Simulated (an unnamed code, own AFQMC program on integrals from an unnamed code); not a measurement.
# SiH2O (triplet): AFQMC on the coupled-cluster ladder at distance O1–H3 along a hydrogen transfer = 1.057 Å, cc-pVTZ, part 2 of 2

unnamed code, Gaussian basis, and an in-house AFQMC program on its integrals; all values are calculated; cc-pVTZ, frozen cores. The steps go on from the part before.

## 12. Phaseless AFQMC, CISD trial on UHF

It reads the integrals that the CCSD(T) run on this determinant wrote.

Run with:

```bash
$ afqmc ham --method phaseless --trial cisd --walkers 1600 --populations 20 --least-time 60 --time-step 0.005 --steps-per-block 50 --equilibration-blocks 28 --max-blocks 4000 --target-error 0.00021 --factor-cut 1e-05 --start spin_pure --seed 693 --release-times 0.24,0.51,0.99,1.62,2.4 --release-step 0.03 --release-every 3 --taylor-order 6
```

Standard output:

```text
orbitals 86  electrons 7 5  factors 544 of 553
reference energy -364.86282312 Eh
CCSD correlation -0.35690457 Eh in 13 cycles, weight of the determinant in the CISD state 0.8712
energy of the start -365.218521 Eh
 block  time / (1/Eh)  mean weight  energy / Eh
     1     0.250  0.9998  -365.217334
     2     0.500  0.9992  -365.222990
     3     0.750  1.0002  -365.224854
     4     1.000  0.9991  -365.227510
     5     1.250  0.9996  -365.228672
     6     1.500  0.9996  -365.232462
     7     1.750  1.0005  -365.232315
     8     2.000  0.9997  -365.232904
     9     2.250  0.9999  -365.235893
    10     2.500  1.0004  -365.232177
    13     3.250  1.0005  -365.236243
    16     4.000  1.0005  -365.233440
    19     4.750  0.9995  -365.235070
    22     5.500  1.0005  -365.236416
    25     6.250  0.9996  -365.235123
    28     7.000  0.9997  -365.234378
    31     7.750  1.0003  -365.233244
    34     8.500  1.0007  -365.233777
    37     9.250  0.9996  -365.235265
    40    10.000  0.9998  -365.235265
    43    10.750  0.9997  -365.234163
    46    11.500  1.0009  -365.229965
    49    12.250  1.0000  -365.233609
    52    13.000  1.0004  -365.233301
    55    13.750  1.0000  -365.232540
    58    14.500  0.9993  -365.234071
    61    15.250  1.0000  -365.234407
    64    16.000  0.9989  -365.234161
    67    16.750  0.9997  -365.232799
    70    17.500  1.0005  -365.233853
    73    18.250  0.9996  -365.231609
    76    19.000  1.0002  -365.232440
    79    19.750  1.0001  -365.232255
    82    20.500  1.0000  -365.233746
    85    21.250  0.9999  -365.231667
    88    22.000  1.0000  -365.234266
    91    22.750  1.0003  -365.234335
    94    23.500  1.0003  -365.233206
    97    24.250  1.0005  -365.232085
   100    25.000  0.9992  -365.234843
   103    25.750  1.0001  -365.230814
   106    26.500  1.0000  -365.233971
   109    27.250  1.0001  -365.233967
   112    28.000  1.0007  -365.231828
   115    28.750  0.9998  -365.235653
   118    29.500  0.9999  -365.234176
   121    30.250  0.9995  -365.235194
   124    31.000  1.0002  -365.231591
   127    31.750  1.0002  -365.234247
   130    32.500  1.0011  -365.234206
   133    33.250  1.0000  -365.235574
   136    34.000  0.9996  -365.231787
   139    34.750  1.0001  -365.233306
error from the spread of 20 populations
released: time / (1/Eh)  energy / Eh  error  mean overlap
  0.24  -365.233481  0.000172  1.0011
  0.51  -365.233783  0.000150  0.9972
  0.99  -365.233805  0.000169  0.9924
  1.62  -365.234122  0.000263  0.9874
  2.40  -365.234374  0.000478  0.9839
energy -365.233650 +/- 0.000222 Eh
```

Energy -9938.5139 ± 0.0060 eV. Caveats: constraint bias not in the error.

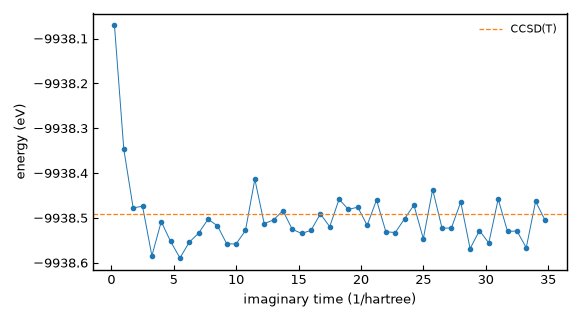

Block energies along the walk.

## 13. Phaseless AFQMC, single-determinant trial on UHF

It reads the integrals that the CCSD(T) run on this determinant wrote.

Run with:

```bash
$ afqmc ham --method phaseless --trial hf --walkers 1600 --populations 20 --least-time 40 --time-step 0.005 --steps-per-block 20 --equilibration-blocks 112 --max-blocks 4000 --target-error 0.0010500000000000002 --factor-cut 1e-05 --start spin_pure --seed 4728 --taylor-order 6
```

Standard output:

```text
orbitals 86  electrons 7 5  factors 544 of 553
reference energy -364.86282312 Eh
CCSD correlation -0.35690457 Eh in 13 cycles, weight of the determinant in the CISD state 0.8712
energy of the start -364.863298 Eh
 block  time / (1/Eh)  mean weight  energy / Eh
     1     0.100  1.0028  -364.987815
     2     0.200  1.0029  -365.056372
     3     0.300  1.0030  -365.098260
     4     0.400  1.0021  -365.130549
     5     0.500  1.0016  -365.148438
     6     0.600  1.0016  -365.164613
     7     0.700  1.0013  -365.182334
     8     0.800  1.0005  -365.187444
     9     0.900  1.0007  -365.192856
    10     1.000  1.0009  -365.209045
    13     1.300  0.9999  -365.208282
    25     2.500  1.0004  -365.226785
    37     3.700  1.0001  -365.223627
    49     4.900  1.0001  -365.231245
    61     6.100  1.0002  -365.237064
    73     7.300  1.0001  -365.240150
    85     8.500  1.0007  -365.230780
    97     9.700  0.9996  -365.234338
   109    10.900  1.0003  -365.221795
   121    12.100  1.0001  -365.234597
   133    13.300  0.9999  -365.229709
   145    14.500  1.0007  -365.239683
   157    15.700  0.9996  -365.235418
   169    16.900  0.9994  -365.238644
   181    18.100  1.0009  -365.225270
   193    19.300  1.0007  -365.232389
   205    20.500  1.0000  -365.233599
   217    21.700  1.0000  -365.233836
   229    22.900  1.0001  -365.225310
   241    24.100  1.0007  -365.222387
   253    25.300  1.0008  -365.235841
   265    26.500  0.9994  -365.241600
   277    27.700  1.0002  -365.233753
   289    28.900  0.9998  -365.231764
   301    30.100  1.0006  -365.226245
   313    31.300  0.9987  -365.223216
   325    32.500  1.0000  -365.236974
   337    33.700  1.0000  -365.227459
   349    34.900  1.0001  -365.214718
   361    36.100  0.9999  -365.225476
   373    37.300  1.0004  -365.230769
   385    38.500  1.0003  -365.233529
   397    39.700  1.0003  -365.238134
   409    40.900  0.9994  -365.231576
   421    42.100  0.9995  -365.213867
   433    43.300  1.0000  -365.242594
   445    44.500  1.0006  -365.243501
   457    45.700  0.9999  -365.235874
   469    46.900  1.0002  -365.240138
   481    48.100  1.0006  -365.227352
   493    49.300  0.9998  -365.242537
   505    50.500  0.9997  -365.237416
error from the spread of 20 populations
energy -365.232393 +/- 0.001018 Eh
```

Hardware: 1 × NVIDIA H100 80GB HBM3 with 2 threads of AMD EPYC 7R13 (Zen 3), shared host.

Energy -9938.4797 ± 0.0277 eV. Caveats: constraint bias not in the error.

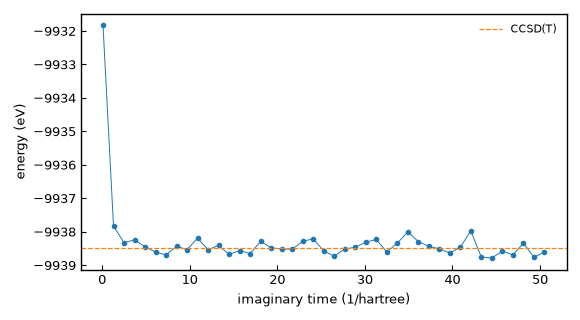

Block energies along the walk.

## 14. All levels side by side

On the UHF determinant, counted from CCSDT(Q) (a yardstick, not exact):

| level | energy (eV) | from CCSDT(Q) (kJ/mol) | statistical error (kJ/mol) |
| --- | --- | --- | --- |
| HF | -9928.4232 | +975.7 |  |
| MP2 | -9937.5630 | +93.8 |  |
| CCSD | -9938.1351 | +38.6 |  |
| CCSD(T) | -9938.4909 | +4.3 |  |
| CCSDT(Q) | -9938.5352 | 0.0 |  |
| Phaseless AFQMC, CISD trial, step 0.005, 1600 walkers | -9938.5139 | +2.1 | 0.6 |
| Phaseless AFQMC, single-determinant trial, step 0.005, 1600 walkers | -9938.4797 | +5.4 | 2.7 |

The functionals' totals stand on their own zeros and serve differences with other points: PBE -9948.002 eV; r2SCAN -9952.351 eV; PBE0 -9948.584 eV; B3LYP -9954.767 eV; wB97M-V -9952.706 eV; B2PLYP -9949.499 eV.

## 15. What came out

What follows sums up all 2 parts.

| quantity | value |
| --- | --- |
| CCSD(T) on UHF from CCSDT(Q) | +4.3 kJ/mol |
| Phaseless AFQMC, CISD trial on UHF from CCSDT(Q) | +2.1 ± 0.6 kJ/mol |
| Phaseless AFQMC, single-determinant trial on UHF from CCSDT(Q) | +5.4 ± 2.7 kJ/mol |

What this shows: On UHF the phaseless walk with the CISD trial lies +2.1 kJ/mol from CCSDT(Q), 4 times its error bar. Error bars are statistical and leave out the constraint, the time step and what remains of the start.
